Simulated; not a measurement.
**AlBN2H6: nudged elastic band (part 1 of 2)**

- system: AlBN2H6
- method: UKS LDA/def2-SVP

The run did not end well. It belongs to a series of runs on one base structure; here: band between the two ends.

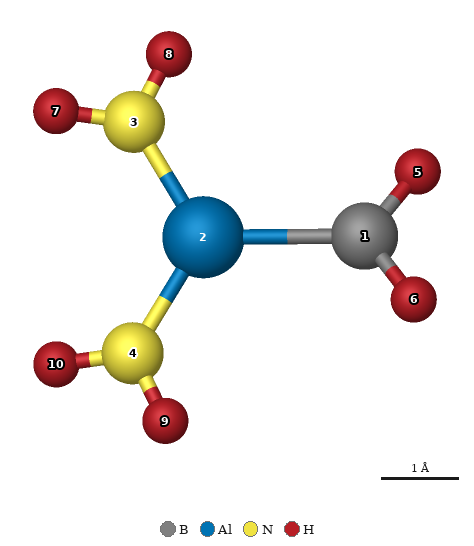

The starting structure (ball-and-stick view, seen at a tilt; atoms are numbered from 1 in the order of the input). Sticks mark near contacts. Bond lengths as drawn: Al–B 2.10 Å, Al–N 1.78 Å, B–H 1.23 Å and H–N 1.02 Å.

**Input**
```yaml
crystal:
  periodic: [false, false, false]
  atoms:
    - { symbol: B, position_ang: [-1.664552, 0.364107, -1.03467] }
    - { symbol: Al, position_ang: [0.093954, -0.021785, 0.054938] }
    - { symbol: "N", position_ang: [0.97887, -1.551825, -0.154578] }
    - { symbol: "N", position_ang: [0.736345, 1.165608, 1.214356] }
    - { symbol: H, position_ang: [-1.886886, -0.138161, -2.129995] }
    - { symbol: H, position_ang: [-2.553656, 1.108742, -0.639149] }
    - { symbol: H, position_ang: [1.741582, -1.912117, 0.426131] }
    - { symbol: H, position_ang: [0.764014, -2.218407, -0.902039] }
    - { symbol: H, position_ang: [0.221188, 2.004811, 1.495981] }
    - { symbol: H, position_ang: [1.652242, 1.148027, 1.672026] }
magnetization:
  spin_polarized: true
basis:
  gaussian: { orbitals: def2-SVP }
hamiltonian:
  xc: lda
neb:
  order_check: false
  images: 5
  f_tol: 0.05
  max_iterations: 60
  final_atoms:
    - { symbol: B, position_ang: [-0.92131173, -0.67439947, -1.15724336] }
    - { symbol: Al, position_ang: [0.3767886, 0.19646348, 0.41632783] }
    - { symbol: "N", position_ang: [0.43292225, -1.17296543, -0.59988034] }
    - { symbol: "N", position_ang: [0.97807937, 1.27746508, 1.65643201] }
    - { symbol: H, position_ang: [-1.95038574, -1.2810901, -0.84425505] }
    - { symbol: H, position_ang: [-0.94717892, -0.1639726, -2.28147178] }
    - { symbol: H, position_ang: [0.87824661, -2.01614177, -0.95205962] }
    - { symbol: H, position_ang: [-1.10411454, 0.50188293, -0.36553054] }
    - { symbol: H, position_ang: [1.86075652, 1.16647776, 2.1626102] }
    - { symbol: H, position_ang: [0.47929858, 2.11528012, 1.96807164] }
  initial_path:
    images:
      - { positions_ang: [[-1.664552, 0.364107, -1.03467], [0.093954, -0.021785, 0.054938], [0.97887, -1.551825, -0.154578], [0.736345, 1.165608, 1.214356], [-1.886886, -0.138161, -2.129995], [-2.553656, 1.108742, -0.639149], [1.741582, -1.912117, 0.426131], [0.764014, -2.218407, -0.902039], [0.221188, 2.004811, 1.495981], [1.652242, 1.148027, 1.672026]] }
      - { positions_ang: [[-1.59205599, 0.37593544, -1.07141982], [0.1345508, -0.06321108, -0.01974003], [1.03238327, -1.59898425, -0.35735418], [0.80190082, 1.07585623, 1.24855944], [-1.88968634, -0.15587693, -2.11496814], [-2.39980839, 1.21014871, -0.68777627], [1.84543501, -1.86050314, 0.23463935], [0.53747525, -2.05522017, -0.3614641], [0.17772592, 1.63979425, 1.68515268], [1.43518065, 1.38106093, 1.44737206]] }
      - { positions_ang: [[-1.51955998, 0.38776389, -1.10816964], [0.1751476, -0.10463716, -0.09441806], [1.08589655, -1.6461435, -0.56013036], [0.86745664, 0.98610447, 1.28276288], [-1.89248669, -0.17359287, -2.09994128], [-2.24596079, 1.31155543, -0.73640353], [1.94928802, -1.80888928, 0.0431477], [0.3109365, -1.89203334, 0.17911081], [0.13426384, 1.2747775, 1.87432436], [1.2181193, 1.61409486, 1.22271813]] }
      - { positions_ang: [[-1.44706396, 0.39959233, -1.14491946], [0.21574439, -0.14606324, -0.1690961], [1.13940982, -1.69330275, -0.76290653], [0.93301246, 0.8963527, 1.31696632], [-1.89528703, -0.1913088, -2.08491442], [-2.09211318, 1.41296214, -0.7850308], [2.05314104, -1.75727542, -0.14834395], [0.08439775, -1.72884651, 0.71968571], [0.09080177, 0.90976075, 2.06349604], [1.00105795, 1.84712879, 0.99806419]] }
      - { positions_ang: [[-1.27181322, 0.04159507, -1.14902743], [0.2694258, -0.03188767, 0.02604521], [0.90391396, -1.51985698, -0.70856447], [0.94803476, 1.02339016, 1.43012155], [-1.91365327, -0.55456923, -1.6713613], [-1.71046843, 0.88731722, -1.28384446], [1.66150956, -1.8435642, -0.41624917], [-0.31177301, -0.98527003, 0.35794696], [0.68078669, 0.99533309, 2.09653409], [0.82713816, 1.93651257, 1.32140001]] }
      - { positions_ang: [[-1.09656247, -0.3164022, -1.15313539], [0.3231072, 0.08228791, 0.22118652], [0.66841811, -1.3464112, -0.6542224], [0.96305706, 1.15042762, 1.54327678], [-1.9320195, -0.91782967, -1.25780817], [-1.32882367, 0.36167231, -1.78265812], [1.26987808, -1.92985299, -0.68415439], [-0.70794378, -0.24169355, -0.00379179], [1.2707716, 1.08090542, 2.12957214], [0.65321837, 2.02589634, 1.64473583]] }
      - { positions_ang: [[-0.92131173, -0.67439947, -1.15724336], [0.3767886, 0.19646348, 0.41632783], [0.43292225, -1.17296543, -0.59988034], [0.97807937, 1.27746508, 1.65643201], [-1.95038574, -1.2810901, -0.84425505], [-0.94717892, -0.1639726, -2.28147178], [0.87824661, -2.01614177, -0.95205962], [-1.10411454, 0.50188293, -0.36553054], [1.86075652, 1.16647776, 2.1626102], [0.47929858, 2.11528012, 1.96807164]] }
```

Launch command:
```bash
dft run input.yaml --threads 2 --pin off --max-ram 3072MiB --backend cpu --events-out ev --progress --plain --runs-dir out
```

**Output**
```
Engine: dft, x86_64-unknown-linux-gnu
Functional definition: SPW92
  exchange = slater_x
  correlation = pw_c
1039 factors; their error is unknown
mean field evaluation 1: about -10266.2402 eV, gradient 6.5e1 eV
mean field evaluation 2: about -10171.5359 eV, gradient 1.3e2 eV
mean field evaluation 4: about -10283.9006 eV, gradient 9.4e0 eV
mean field evaluation 8: about -10284.4053 eV, gradient 1.6e-1 eV
mean field evaluation 16: about -10284.4054 eV, gradient 6.1e-5 eV
mean field -10284.40537084 eV, -377.9449263581 hartree, gradient 6.1e-5 eV, S^2 0.000000; 1 other end points of the search recorded, 0 dependent functions left out
the calculation of the forces begins
reference -10284.40540953 eV, -377.9449277799 hartree; 19, 19 occupied and 71, 71 virtual orbitals, 1039 factors
1039 factors; their error is unknown
mean field evaluation 32: about -10285.2267 eV, gradient 1.1e-2 eV
mean field -10285.22674819 eV, -377.9751114189 hartree, gradient 7.1e-6 eV, S^2 0.000000; 0 other end points of the search recorded, 0 dependent functions left out
[... from here on the field's lines of each further geometry are left out, up to the last ...]
NEB iter   1: max|band force component| = 5.192e1 eV/Å  barrier→ = 15.6158 eV  barrier← = 16.4371 eV  Δτ_max = 0.1964 Å  (470 SCF iters)
NEB iter   2: max|band force component| = 8.632e0 eV/Å  barrier→ = 6.1065 eV  barrier← = 6.9279 eV  Δτ_max = 0.1987 Å  (181 SCF iters)
NEB iter   3: max|band force component| = 4.914e0 eV/Å  barrier→ = 4.5990 eV  barrier← = 5.4204 eV  Δτ_max = 0.2000 Å  (171 SCF iters)
NEB iter   4: max|band force component| = 2.249e0 eV/Å  barrier→ = 3.2535 eV  barrier← = 4.0748 eV  Δτ_max = 0.2000 Å  (174 SCF iters)
NEB iter   5: max|band force component| = 1.580e0 eV/Å  barrier→ = 2.2963 eV  barrier← = 3.1177 eV  Δτ_max = 0.1989 Å  (161 SCF iters)
NEB iter   6: max|band force component| = 3.617e0 eV/Å  barrier→ = 1.5241 eV  barrier← = 2.3454 eV  Δτ_max = 0.1002 Å  (169 SCF iters)
NEB iter   7: max|band force component| = 2.180e0 eV/Å  barrier→ = 1.3220 eV  barrier← = 2.1434 eV  Δτ_max = 0.1002 Å  (149 SCF iters)
NEB iter   8: max|band force component| = 1.002e0 eV/Å  barrier→ = 1.1387 eV  barrier← = 1.9601 eV  Δτ_max = 0.1982 Å  (150 SCF iters)
NEB iter   9: max|band force component| = 1.592e0 eV/Å  barrier→ = 0.8389 eV  barrier← = 1.6603 eV  Δτ_max = 0.1000 Å  (158 SCF iters)
NEB iter  10: max|band force component| = 9.544e-1 eV/Å  barrier→ = 0.6615 eV  barrier← = 1.4829 eV  Δτ_max = 0.1001 Å  (151 SCF iters)
NEB iter  11: max|band force component| = 4.363e0 eV/Å  barrier→ = 0.9276 eV  barrier← = 1.7490 eV  Δτ_max = 0.0504 Å  (155 SCF iters)
NEB iter  12: max|band force component| = 1.214e0 eV/Å  barrier→ = 0.6184 eV  barrier← = 1.4398 eV  Δτ_max = 0.1000 Å  (148 SCF iters)
NEB iter  13: max|band force component| = 4.809e-1 eV/Å  barrier→ = 0.4180 eV  barrier← = 1.2394 eV  CI = image 3  Δτ_max = 0.2000 Å  (148 SCF iters)
NEB iter  14: max|band force component| = 8.460e-1 eV/Å  barrier→ = 0.3122 eV  barrier← = 1.1336 eV  CI = image 3  Δτ_max = 0.1002 Å  (159 SCF iters)
NEB iter  15: max|band force component| = 1.701e0 eV/Å  barrier→ = 0.2745 eV  barrier← = 1.0959 eV  CI = image 3  Δτ_max = 0.0501 Å  (148 SCF iters)
NEB iter  16: max|band force component| = 9.688e-1 eV/Å  barrier→ = 0.2578 eV  barrier← = 1.0791 eV  CI = image 3  Δτ_max = 0.0510 Å  (150 SCF iters)
NEB iter  17: max|band force component| = 7.984e-1 eV/Å  barrier→ = 0.2411 eV  barrier← = 1.0625 eV  CI = image 3  Δτ_max = 0.1016 Å  (152 SCF iters)
NEB iter  18: max|band force component| = 7.632e-1 eV/Å  barrier→ = 0.2386 eV  barrier← = 1.0600 eV  CI = image 1  Δτ_max = 0.0998 Å  (148 SCF iters)
NEB iter  19: max|band force component| = 5.940e-1 eV/Å  barrier→ = 0.2131 eV  barrier← = 1.0344 eV  CI = image 1  Δτ_max = 0.1010 Å  (146 SCF iters)
NEB iter  20: max|band force component| = 5.697e-1 eV/Å  barrier→ = 0.2106 eV  barrier← = 1.0320 eV  CI = image 1  Δτ_max = 0.1012 Å  (148 SCF iters)
NEB iter  21: max|band force component| = 5.370e-1 eV/Å  barrier→ = 0.2121 eV  barrier← = 1.0335 eV  CI = image 1  Δτ_max = 0.2000 Å  (149 SCF iters)
NEB iter  22: max|band force component| = 3.788e-1 eV/Å  barrier→ = 0.1979 eV  barrier← = 1.0193 eV  CI = image 1  Δτ_max = 0.2000 Å  (154 SCF iters)
NEB iter  23: max|band force component| = 6.686e-1 eV/Å  barrier→ = 0.1841 eV  barrier← = 1.0055 eV  CI = image 1  Δτ_max = 0.1002 Å  (154 SCF iters)
NEB iter  24: max|band force component| = 7.097e-1 eV/Å  barrier→ = 0.1789 eV  barrier← = 1.0003 eV  CI = image 1  Δτ_max = 0.0504 Å  (149 SCF iters)
NEB iter  25: max|band force component| = 6.151e-1 eV/Å  barrier→ = 0.1776 eV  barrier← = 0.9990 eV  CI = image 1  Δτ_max = 0.0503 Å  (146 SCF iters)
NEB iter  26: max|band force component| = 6.385e-1 eV/Å  barrier→ = 0.1761 eV  barrier← = 0.9975 eV  CI = image 1  Δτ_max = 0.1011 Å  (153 SCF iters)
NEB iter  27: max|band force component| = 4.775e-1 eV/Å  barrier→ = 0.1761 eV  barrier← = 0.9975 eV  CI = image 1  Δτ_max = 0.2000 Å  (151 SCF iters)
NEB iter  28: max|band force component| = 7.164e-1 eV/Å  barrier→ = 0.1778 eV  barrier← = 0.9992 eV  CI = image 1  Δτ_max = 0.1003 Å  (160 SCF iters)
NEB iter  29: max|band force component| = 3.373e-1 eV/Å  barrier→ = 0.1756 eV  barrier← = 0.9969 eV  CI = image 1  Δτ_max = 0.2000 Å  (149 SCF iters)
NEB iter  30: max|band force component| = 4.577e-1 eV/Å  barrier→ = 0.1746 eV  barrier← = 0.9960 eV  CI = image 1  Δτ_max = 0.1012 Å  (162 SCF iters)
NEB iter  31: max|band force component| = 4.849e-1 eV/Å  barrier→ = 0.1745 eV  barrier← = 0.9959 eV  CI = image 1  Δτ_max = 0.0501 Å  (148 SCF iters)
NEB iter  32: max|band force component| = 2.405e-1 eV/Å  barrier→ = 0.1745 eV  barrier← = 0.9959 eV  CI = image 1  Δτ_max = 0.0997 Å  (152 SCF iters)
NEB iter  33: max|band force component| = 3.378e-1 eV/Å  barrier→ = 0.1744 eV  barrier← = 0.9958 eV  CI = image 1  Δτ_max = 0.0502 Å  (149 SCF iters)
NEB iter  34: max|band force component| = 3.005e-1 eV/Å  barrier→ = 0.1744 eV  barrier← = 0.9958 eV  CI = image 1  Δτ_max = 0.0499 Å  (148 SCF iters)
NEB iter  35: max|band force component| = 2.029e-1 eV/Å  barrier→ = 0.1743 eV  barrier← = 0.9957 eV  CI = image 1  Δτ_max = 0.0501 Å  (153 SCF iters)
NEB iter  36: max|band force component| = 8.720e-2 eV/Å  barrier→ = 0.1743 eV  barrier← = 0.9957 eV  CI = image 1  Δτ_max = 0.1003 Å  (149 SCF iters)
NEB iter  37: max|band force component| = 5.807e-1 eV/Å  barrier→ = 0.1743 eV  barrier← = 0.9957 eV  CI = image 1  Δτ_max = 0.0501 Å  (145 SCF iters)
NEB iter  38: max|band force component| = 5.387e-1 eV/Å  barrier→ = 0.1743 eV  barrier← = 0.9957 eV  CI = image 1  Δτ_max = 0.0995 Å  (143 SCF iters)
NEB iter  39: max|band force component| = 6.304e-1 eV/Å  barrier→ = 0.1743 eV  barrier← = 0.9957 eV  CI = image 1  Δτ_max = 0.0998 Å  (146 SCF iters)
NEB iter  40: max|band force component| = 4.891e-1 eV/Å  barrier→ = 0.1743 eV  barrier← = 0.9957 eV  CI = image 1  Δτ_max = 0.2000 Å  (138 SCF iters)
NEB iter  41: max|band force component| = 3.217e-1 eV/Å  barrier→ = 0.1743 eV  barrier← = 0.9957 eV  CI = image 1  Δτ_max = 0.1964 Å  (151 SCF iters)
NEB iter  42: max|band force component| = 1.580e0 eV/Å  barrier→ = 0.1743 eV  barrier← = 0.9957 eV  CI = image 1  Δτ_max = 0.0996 Å  (147 SCF iters)
NEB iter  43: max|band force component| = 6.085e-1 eV/Å  barrier→ = 0.1743 eV  barrier← = 0.9957 eV  CI = image 1  Δτ_max = 0.1978 Å  (138 SCF iters)
NEB iter  44: max|band force component| = 8.490e-1 eV/Å  barrier→ = 0.1743 eV  barrier← = 0.9957 eV  CI = image 1  Δτ_max = 0.1980 Å  (139 SCF iters)
NEB iter  45: max|band force component| = 1.306e0 eV/Å  barrier→ = 0.1743 eV  barrier← = 0.9957 eV  CI = image 1  Δτ_max = 0.1965 Å  (143 SCF iters)
NEB iter  46: max|band force component| = 1.622e0 eV/Å  barrier→ = 0.1743 eV  barrier← = 0.9957 eV  CI = image 1  Δτ_max = 0.1952 Å  (142 SCF iters)
NEB iter  47: max|band force component| = 2.156e0 eV/Å  barrier→ = 0.2544 eV  barrier← = 1.0758 eV  CI = image 4  Δτ_max = 0.2000 Å  (139 SCF iters)
NEB iter  48: max|band force component| = 2.422e0 eV/Å  barrier→ = 0.2150 eV  barrier← = 1.0364 eV  CI = image 1  Δτ_max = 0.1269 Å  (164 SCF iters)
NEB iter  49: max|band force component| = 1.744e0 eV/Å  barrier→ = 0.3273 eV  barrier← = 1.1487 eV  CI = image 4  Δτ_max = 0.2000 Å  (150 SCF iters)
NEB iter  50: max|band force component| = 2.687e0 eV/Å  barrier→ = 0.2870 eV  barrier← = 1.1084 eV  CI = image 1  Δτ_max = 0.1984 Å  (160 SCF iters)
NEB iter  51: max|band force component| = 1.856e0 eV/Å  barrier→ = 0.4007 eV  barrier← = 1.2221 eV  CI = image 4  Δτ_max = 0.2000 Å  (161 SCF iters)
NEB iter  52: max|band force component| = 2.792e0 eV/Å  barrier→ = 0.2835 eV  barrier← = 1.1049 eV  CI = image 1  Δτ_max = 0.1899 Å  (162 SCF iters)
NEB iter  53: max|band force component| = 1.765e0 eV/Å  barrier→ = 0.4701 eV  barrier← = 1.2914 eV  CI = image 4  Δτ_max = 0.2000 Å  (155 SCF iters)
NEB iter  54: max|band force component| = 1.620e0 eV/Å  barrier→ = 0.3783 eV  barrier← = 1.1997 eV  CI = image 4  Δτ_max = 0.2000 Å  (157 SCF iters)
NEB iter  55: max|band force component| = 2.575e0 eV/Å  barrier→ = 0.3326 eV  barrier← = 1.1540 eV  CI = image 1  Δτ_max = 0.1986 Å  (158 SCF iters)
NEB iter  56: max|band force component| = 2.142e0 eV/Å  barrier→ = 0.5132 eV  barrier← = 1.3346 eV  CI = image 4  Δτ_max = 0.1985 Å  (162 SCF iters)
NEB iter  57: max|band force component| = 1.838e0 eV/Å  barrier→ = 0.3959 eV  barrier← = 1.2173 eV  CI = image 4  Δτ_max = 0.2000 Å  (157 SCF iters)
NEB iter  58: max|band force component| = 2.437e0 eV/Å  barrier→ = 0.2723 eV  barrier← = 1.0937 eV  CI = image 4  Δτ_max = 0.1001 Å  (154 SCF iters)
NEB iter  59: max|band force component| = 1.587e0 eV/Å  barrier→ = 0.2063 eV  barrier← = 1.0277 eV  CI = image 1  Δτ_max = 0.2000 Å  (148 SCF iters)
the calculation of the forces begins
reference -10284.54968897 eV, -377.9502299514 hartree; 19, 19 occupied and 71, 71 virtual orbitals, 1039 factors
these checks for a lower state are left out or cut short: starts, cluster_reference, orbital_swaps, neighbouring_geometries, increment
1039 factors; their error is unknown
mean field evaluation 2304: about -10286.4000 eV, gradient 7.4e-5 eV
mean field -10286.40001025 eV, -378.0182280042 hartree, gradient 2.5e-5 eV, S^2 0.000000; 0 other end points of the search recorded, 0 dependent functions left out
the calculation of the forces begins
reference -10286.40005053 eV, -378.0182294845 hartree; 19, 19 occupied and 71, 71 virtual orbitals, 1039 factors
NEB iter  60: max|band force component| = 1.088e0 eV/Å  barrier→ = 0.1589 eV  barrier← = 0.9802 eV  CI = image 1  Δτ_max = 0.2000 Å  (155 SCF iters)
```

Time and hardware: the LDA/def2-SVP path search behind this (10 atoms in its input) lasted 4.9 min of wall time on 2 threads of Intel Xeon Platinum 8488C (Sapphire Rapids), with a peak memory of 0.17 GiB. The host was shared, so the time is rough. The program was a development build.
